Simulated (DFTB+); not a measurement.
# C5H12S (tert-butyl methyl sulfide): DFTB1

What is the energy change on altering one bond length of C5H12S (tert-butyl methyl sulfide) at DFTB1? 

Program for the calculation: DFTB+ 25.1.

9 further runs of the same task are left out: 9 set aside as unsound or not needed.

### Step 1. Starting point

C5H12S: 18 atoms, total charge 0, spin state singlet. SMILES: `CSC(C)(C)C`. The coordinates come from a GFN2-xTB relaxation. This is one conformer, not always the lowest.

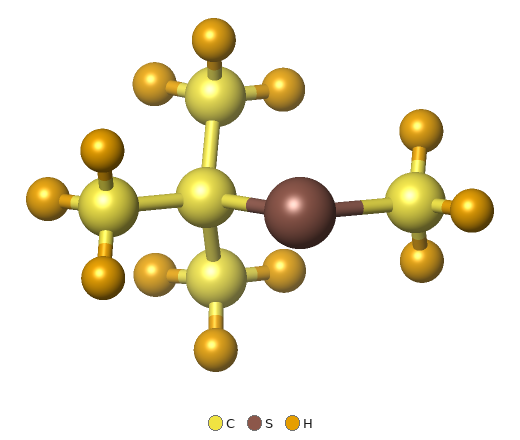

The structure, seen from a chosen angle (carbon yellow, sulfur brown, hydrogen amber).

### Step 2. Energy and gradient at DFTB1

File input.xyz:

```xyz
18

C     -1.440350    -1.568720    -1.192570
S     -1.300940     0.230350    -1.002240
C      0.151920     0.442580     0.138720
C      1.404640    -0.139350    -0.501690
C      0.289850     1.953220     0.300220
C     -0.143050    -0.210860     1.481510
H     -0.543520    -1.970560    -1.654090
H     -1.629710    -2.037270    -0.231700
H     -2.290370    -1.726650    -1.848870
H      1.340750    -1.222350    -0.581620
H      1.551430     0.277110    -1.495780
H      2.274000     0.102320     0.107670
H      0.461390     2.423050    -0.665300
H      1.125910     2.185300     0.957070
H     -0.618370     2.372570     0.726720
H     -1.083380     0.158770     1.884840
H      0.652780     0.023790     2.186720
H     -0.202990    -1.293280     1.390400
```

File dftb_in.hsd:

```
Geometry = xyzFormat {
  <<< "input.xyz"
}

Hamiltonian = DFTB {
  SCC = No
  SlaterKosterFiles = Type2FileNames {
    Prefix = "slakos/"
    Separator = ""
    Suffix = ".spl"
    LowerCaseTypeName = Yes
  }
  MaxAngularMomentum = {
    C = "p"
    S = "d"
    H = "s"
  }
  Filling = Fermi {
    Temperature [Kelvin] = 300
  }
}

Analysis = {
  PrintForces = Yes
}

Options = {
  WriteResultsTag = Yes
}

ParserOptions = {
  ParserVersion = 14
}
```

Launch:

```
$ dftb+ > dftb.out
```

Output:

```text
|  DFTB+ development version (commit: a23bfb2)

Reading input file 'dftb_in.hsd'
Parser version: 14

--------------------------------------------------------------------------------
Reading SK-files:
./slakos/cc.spl
./slakos/cs.spl
./slakos/ch.spl
./slakos/ss.spl
./slakos/sh.spl
./slakos/hh.spl
Done.

Processed input in HSD format written to 'dftb_pin.hsd'

Starting initialization...
--------------------------------------------------------------------------------
OpenMP threads:              1
Chosen random seed:          1697919734
Current stacksize:           unlimited
Mode:                        Static calculation
Self consistent charges:     No
Spin polarisation:           No
Nr. of up electrons:            19.000000
Nr. of down electrons:          19.000000
Periodic boundaries:         No
Electronic solver:           Relatively robust
Electronic temperature:              0.950045E-03 H      0.258520E-01 eV
Included shells:             C:  s, p
                             S:  s, p, d
                             H:  s
Extra options:
                             Mulliken analysis
                             Force calculation
Force type                   original

--------------------------------------------------------------------------------

***  Geometry step: 0

Total Energy:                      -15.5679637697 H         -423.6258 eV
Extrapolated to 0K:                -15.5679637697 H         -423.6258 eV
Total Mermin free energy:          -15.5679637697 H         -423.6258 eV
Force related energy:              -15.5679637697 H         -423.6258 eV

--------------------------------------------------------------------------------
--------------------------------------------------------------------------------
--------------------------------------------------------------------------------
Missing                                +       0.00 (100.0%)       0.00 (100.0%)
Total                                  =       0.00 (100.0%)       0.00 (100.0%)
--------------------------------------------------------------------------------
```

detailed.out:

```text
Fermi distribution function

 Total charge:    -0.00000000

 Atomic gross charges (e)
 Atom           Charge
    1      -0.16377078
    2      -0.32785449
    3       0.16376863
    4      -0.25368905
    5      -0.25081008
    6      -0.25363790
    7       0.09992389
    8       0.10014060
    9       0.10159981
   10       0.08575649
   11       0.08604033
   12       0.08971571
   13       0.08561715
   14       0.09027138
   15       0.08555783
   16       0.08592074
   17       0.08968150
   18       0.08576822

Nr. of electrons (up):     38.00000000
Atom populations (up)
 Atom       Population
    1       4.16377078
    2       6.32785449
    3       3.83623137
    4       4.25368905
    5       4.25081008
    6       4.25363790
    7       0.90007611
    8       0.89985940
    9       0.89840019
   10       0.91424351
   11       0.91395967
   12       0.91028429
   13       0.91438285
   14       0.90972862
   15       0.91444217
   16       0.91407926
   17       0.91031850
   18       0.91423178

l-shell populations (up)
 Atom Sh.   l       Population
    1   1   0       1.28895942
    1   2   1       2.87481136
    2   1   0       1.82640559
    2   2   1       4.39351038
    2   3   2       0.10793852
    3   1   0       1.19733936
    3   2   1       2.63889201
    4   1   0       1.27320623
    4   2   1       2.98048281
    5   1   0       1.27395855
    5   2   1       2.97685154
    6   1   0       1.27315761
    6   2   1       2.98048029
    7   1   0       0.90007611
    8   1   0       0.89985940
    9   1   0       0.89840019
   10   1   0       0.91424351
   11   1   0       0.91395967
   12   1   0       0.91028429
   13   1   0       0.91438285
   14   1   0       0.90972862
   15   1   0       0.91444217
   16   1   0       0.91407926
   17   1   0       0.91031850
   18   1   0       0.91423178

Orbital populations (up)
 Atom Sh.   l   m       Population  Label
    1   1   0   0       1.28895942  s
    1   2   1  -1       0.87291724  p_y
    1   2   1   0       1.00032744  p_z
    1   2   1   1       1.00156668  p_x
    2   1   0   0       1.82640559  s
    2   2   1  -1       1.19342656  p_y
    2   2   1   0       1.68689381  p_z
    2   2   1   1       1.51319001  p_x
    2   3   2  -2       0.04055361  d_xy
    2   3   2  -1       0.03856238  d_yz
    2   3   2   0       0.01916160  d_z2
    2   3   2   1       0.00320521  d_xz
    2   3   2   2       0.00645572  d_x2-y2
    3   1   0   0       1.19733936  s
    3   2   1  -1       0.91494636  p_y
    3   2   1   0       0.87411898  p_z
    3   2   1   1       0.84982666  p_x
    4   1   0   0       1.27320623  s
    4   2   1  -1       1.00356392  p_y
    4   2   1   0       1.00155599  p_z
    4   2   1   1       0.97536290  p_x
    5   1   0   0       1.27395855  s
    5   2   1  -1       0.96550581  p_y
    5   2   1   0       1.00611489  p_z
    5   2   1   1       1.00523084  p_x
    6   1   0   0       1.27315761  s
    6   2   1  -1       1.00195026  p_y
    6   2   1   0       0.97172225  p_z
    6   2   1   1       1.00680778  p_x
    7   1   0   0       0.90007611  s
    8   1   0   0       0.89985940  s
    9   1   0   0       0.89840019  s
   10   1   0   0       0.91424351  s
   11   1   0   0       0.91395967  s
   12   1   0   0       0.91028429  s
   13   1   0   0       0.91438285  s
   14   1   0   0       0.90972862  s
   15   1   0   0       0.91444217  s
   16   1   0   0       0.91407926  s
   17   1   0   0       0.91031850  s
   18   1   0   0       0.91423178  s

Fermi level:                        -0.1507278630 H           -4.1015 eV
Band energy:                       -15.7415059276 H         -428.3482 eV
TS:                                  0.0000000000 H            0.0000 eV
Band free energy (E-TS):           -15.7415059276 H         -428.3482 eV
Extrapolated E(0K):                -15.7415059276 H         -428.3482 eV
Output electrons (q):     38.0000000000

Energy H0:                         -15.7415059276 H         -428.3482 eV
Total Electronic energy:           -15.7415059276 H         -428.3482 eV
Repulsive energy:                    0.1735421579 H            4.7223 eV
Total energy:                      -15.5679637697 H         -423.6258 eV
Extrapolated to 0:                 -15.5679637697 H         -423.6258 eV
Total Mermin free energy:          -15.5679637697 H         -423.6258 eV
Force related energy:              -15.5679637697 H         -423.6258 eV

Non-constrained calculation

Non-SCC calculation

Total Forces
    1     -0.002804724204      0.009138038093     -0.001769479077
    2     -0.005889987960      0.003946988009     -0.004373011602
    3      0.006536940340      0.004079736226      0.004969155129
    4     -0.006245956512      0.002142787791      0.002973976551
    5     -0.001101500675     -0.007628005674     -0.000978338522
    6      0.001171918387      0.002520743769     -0.006371888419
    7      0.004999210519     -0.005724671001     -0.002254958112
    8     -0.000590690945     -0.006029759074      0.005121083747
    9     -0.004477364878     -0.006321882566     -0.003735398658
   10     -0.000203534021     -0.005285156157     -0.000858350345
   11      0.002456793642      0.001636811852     -0.004943376135
   12      0.004604068975      0.001224985814      0.002951059826
   13      0.002043091460      0.003825981819     -0.004447325143
   14      0.004301614004      0.001710696429      0.003422794179
   15     -0.003883783596      0.003545329758      0.003204617053
   16     -0.004170552043      0.001309166671      0.003635158334
   17      0.003926992495      0.001168239412      0.003740559568
   18     -0.000672534989     -0.005260031170     -0.000286278373

Maximal derivative component:        0.913804E-02 au

Dipole moment:    0.62942293   -0.53434480    0.46580966 au
Dipole moment:    1.59983365   -1.35816911    1.18397014 Debye
```

It took 0.06 s on 1 thread of Intel Xeon Platinum 8488C (Sapphire Rapids), shared host.

### Step 3. The distorted shape at the same level

File dftb_in.hsd:

```
Geometry = GenFormat {
  18 C
  C S H
     1  1     -1.288861     -1.193878     -1.961269
     2  2     -1.149451      0.605192     -1.770939
     3  1      0.303409      0.817422     -0.629979
     4  1      1.556129      0.235492     -1.270389
     5  1      0.441339      2.328062     -0.468479
     6  1      0.008439      0.163982      0.712811
     7  3     -0.392031     -1.595718     -2.422789
     8  3     -1.629710     -2.037270     -0.231700
     9  3     -2.138881     -1.351808     -2.617569
    10  3      1.492239     -0.847508     -1.350319
    11  3      1.702919      0.651952     -2.264479
    12  3      2.425489      0.477162     -0.661029
    13  3      0.612879      2.797892     -1.433999
    14  3      1.277399      2.560142      0.188371
    15  3     -0.466881      2.747412     -0.041979
    16  3     -0.931891      0.533612      1.116141
    17  3      0.804269      0.398632      1.418021
    18  3     -0.051501     -0.918438      0.621701
}
Hamiltonian = DFTB {
  SCC = No
  SlaterKosterFiles = Type2FileNames {
    Prefix = "slakos/"
    Separator = ""
    Suffix = ".spl"
    LowerCaseTypeName = Yes
  }
  MaxAngularMomentum {
    C = "p"
    S = "d"
    H = "s"
  }
  Filling = Fermi {
    Temperature [K] = 300
  }
}
Analysis {
  PrintForces = Yes
}
Options {
  WriteResultsTag = Yes
}
ParserOptions {
  ParserVersion = 14
}
```

Launch:

```
$ dftb+ > run.log
```

Output:

```text
|  DFTB+ development version (commit: a23bfb2)

Reading input file 'dftb_in.hsd'
Parser version: 14

--------------------------------------------------------------------------------
Reading SK-files:
./slakos/cc.spl
./slakos/cs.spl
./slakos/ch.spl
./slakos/ss.spl
./slakos/sh.spl
./slakos/hh.spl
Done.

Processed input in HSD format written to 'dftb_pin.hsd'

Starting initialization...
--------------------------------------------------------------------------------
OpenMP threads:              1
Chosen random seed:          1697919804
Current stacksize:           unlimited
Mode:                        Static calculation
Self consistent charges:     No
Spin polarisation:           No
Nr. of up electrons:            19.000000
Nr. of down electrons:          19.000000
Periodic boundaries:         No
Electronic solver:           Relatively robust
Electronic temperature:              0.950045E-03 H      0.258520E-01 eV
Included shells:             C:  s, p
                             S:  s, p, d
                             H:  s
Extra options:
                             Mulliken analysis
                             Force calculation
Force type                   original

--------------------------------------------------------------------------------

***  Geometry step: 0

Total Energy:                      -15.4517897230 H         -420.4646 eV
Extrapolated to 0K:                -15.4517897230 H         -420.4646 eV
Total Mermin free energy:          -15.4517897230 H         -420.4646 eV
Force related energy:              -15.4517897230 H         -420.4646 eV

--------------------------------------------------------------------------------
--------------------------------------------------------------------------------
--------------------------------------------------------------------------------
Missing                                +       0.00 (100.0%)       0.00 (100.0%)
Total                                  =       0.00 (100.0%)       0.00 (100.0%)
--------------------------------------------------------------------------------
```

detailed.out:

```text
Fermi distribution function

 Total charge:    -0.00000000

 Atomic gross charges (e)
 Atom           Charge
    1      -0.06104997
    2      -0.19613821
    3       0.16663743
    4      -0.25308852
    5      -0.25022614
    6      -0.25238606
    7       0.13316119
    8      -0.19875990
    9       0.12280723
   10       0.08581315
   11       0.08606969
   12       0.08962704
   13       0.08568273
   14       0.09027231
   15       0.08557594
   16       0.08601881
   17       0.09255163
   18       0.08743165

Nr. of electrons (up):     38.00000000
Atom populations (up)
 Atom       Population
    1       4.06104997
    2       6.19613821
    3       3.83336257
    4       4.25308852
    5       4.25022614
    6       4.25238606
    7       0.86683881
    8       1.19875990
    9       0.87719277
   10       0.91418685
   11       0.91393031
   12       0.91037296
   13       0.91431727
   14       0.90972769
   15       0.91442406
   16       0.91398119
   17       0.90744837
   18       0.91256835

l-shell populations (up)
 Atom Sh.   l       Population
    1   1   0       1.36969954
    1   2   1       2.69135043
    2   1   0       1.82612328
    2   2   1       4.23692516
    2   3   2       0.13308977
    3   1   0       1.19708874
    3   2   1       2.63627383
    4   1   0       1.27313291
    4   2   1       2.97995562
    5   1   0       1.27396962
    5   2   1       2.97625652
    6   1   0       1.27253463
    6   2   1       2.97985144
    7   1   0       0.86683881
    8   1   0       1.19875990
    9   1   0       0.87719277
   10   1   0       0.91418685
   11   1   0       0.91393031
   12   1   0       0.91037296
   13   1   0       0.91431727
   14   1   0       0.90972769
   15   1   0       0.91442406
   16   1   0       0.91398119
   17   1   0       0.90744837
   18   1   0       0.91256835

Orbital populations (up)
 Atom Sh.   l   m       Population  Label
    1   1   0   0       1.36969954  s
    1   2   1  -1       0.84738507  p_y
    1   2   1   0       0.85033278  p_z
    1   2   1   1       0.99363259  p_x
    2   1   0   0       1.82612328  s
    2   2   1  -1       1.16581923  p_y
    2   2   1   0       1.59144913  p_z
    2   2   1   1       1.47965680  p_x
    2   3   2  -2       0.04131296  d_xy
    2   3   2  -1       0.04989501  d_yz
    2   3   2   0       0.02446018  d_z2
    2   3   2   1       0.00389197  d_xz
    2   3   2   2       0.01352965  d_x2-y2
    3   1   0   0       1.19708874  s
    3   2   1  -1       0.91477791  p_y
    3   2   1   0       0.87208582  p_z
    3   2   1   1       0.84941010  p_x
    4   1   0   0       1.27313291  s
    4   2   1  -1       1.00330061  p_y
    4   2   1   0       1.00150121  p_z
    4   2   1   1       0.97515380  p_x
    5   1   0   0       1.27396962  s
    5   2   1  -1       0.96522087  p_y
    5   2   1   0       1.00588341  p_z
    5   2   1   1       1.00515224  p_x
    6   1   0   0       1.27253463  s
    6   2   1  -1       1.00524790  p_y
    6   2   1   0       0.96835455  p_z
    6   2   1   1       1.00624899  p_x
    7   1   0   0       0.86683881  s
    8   1   0   0       1.19875990  s
    9   1   0   0       0.87719277  s
   10   1   0   0       0.91418685  s
   11   1   0   0       0.91393031  s
   12   1   0   0       0.91037296  s
   13   1   0   0       0.91431727  s
   14   1   0   0       0.90972769  s
   15   1   0   0       0.91442406  s
   16   1   0   0       0.91398119  s
   17   1   0   0       0.90744837  s
   18   1   0   0       0.91256835  s

Fermi level:                        -0.1938172151 H           -5.2740 eV
Band energy:                       -15.6210282051 H         -425.0698 eV
TS:                                  0.0000000000 H            0.0000 eV
Band free energy (E-TS):           -15.6210282051 H         -425.0698 eV
Extrapolated E(0K):                -15.6210282051 H         -425.0698 eV
Output electrons (q):     38.0000000000

Energy H0:                         -15.6210282051 H         -425.0698 eV
Total Electronic energy:           -15.6210282051 H         -425.0698 eV
Repulsive energy:                    0.1692384822 H            4.6052 eV
Total energy:                      -15.4517897230 H         -420.4646 eV
Extrapolated to 0:                 -15.4517897230 H         -420.4646 eV
Total Mermin free energy:          -15.4517897230 H         -420.4646 eV
Force related energy:              -15.4517897230 H         -420.4646 eV

Non-constrained calculation

Non-SCC calculation

Total Forces
    1     -0.008432592904      0.025807539388      0.037364077659
    2     -0.009869904318     -0.032851509469      0.002653870233
    3      0.008499465652      0.004993988233      0.003254475266
    4     -0.006148371361      0.002236889111      0.003136268322
    5     -0.001261614736     -0.007635235476     -0.001051432555
    6      0.000497109761      0.003853145804     -0.007347981406
    7      0.008893937021     -0.012981767082      0.008279698783
    8      0.010190135919      0.024008049868     -0.055012417318
    9     -0.010756435053     -0.010933064042      0.002543360217
   10     -0.000234085665     -0.005296086593     -0.000877496264
   11      0.002469085042      0.001653414532     -0.004894162740
   12      0.004641969373      0.001192212137      0.002933655768
   13      0.002001542029      0.003805106954     -0.004514842638
   14      0.004294796814      0.001698853503      0.003426756680
   15     -0.003904747202      0.003551275590      0.003196792013
   16     -0.004246078339      0.001352778029      0.003665548607
   17      0.004040000851      0.001237021237      0.003372523887
   18     -0.000674212885     -0.005692611725     -0.000128694515

Maximal derivative component:        0.550124E-01 au

Dipole moment:    0.88250143    0.31727953   -0.33061003 au
Dipole moment:    2.24309507    0.80644419   -0.84032695 Debye
```

Run time: 0.06 s. Hardware: 1 thread of Intel Xeon Platinum 8488C (Sapphire Rapids), shared host.

### Step 4. Summary of results

At DFTB1:

| quantity | value |
| --- | --- |
| first shape: total energy | -15.56796 Eh |
| first shape: dipole moment | 2.41 D |
| first shape: HOMO energy | -6.42 eV |
| first shape: LUMO energy | -1.78 eV |
| first shape: HOMO–LUMO gap | 4.64 eV |
| first shape: largest force on an atom | 0.500 eV/Å |
| distorted shape: total energy | -15.45179 Eh |
| distorted shape: dipole moment | 2.53 D |
| distorted shape: HOMO energy | -6.43 eV |
| distorted shape: LUMO energy | -4.12 eV |
| distorted shape: HOMO–LUMO gap | 2.32 eV |
| distorted shape: largest force on an atom | 3.131 eV/Å |
| energy change with the C1–H8 bond stretched from 1.086 to 1.954 Å | 3.161 eV |

With the C1–H8 bond stretched from 1.086 to 1.954 Å the energy rises by 3.16 eV (73 kcal/mol). The first shape isn't relaxed at this level, so the change isn't measured from a minimum. The largest force (first shape) is 0.50 eV/Å: the shape isn't a stationary point for this species at this level. The dipole (first shape) comes from point charges on the atoms alone, without atomic dipoles, so it is partial. The dipole (distorted shape) comes from point charges on the atoms alone, without atomic dipoles, so it is partial. Mulliken charges (distorted shape) run from -0.25 on C4 to +0.17 on C3.
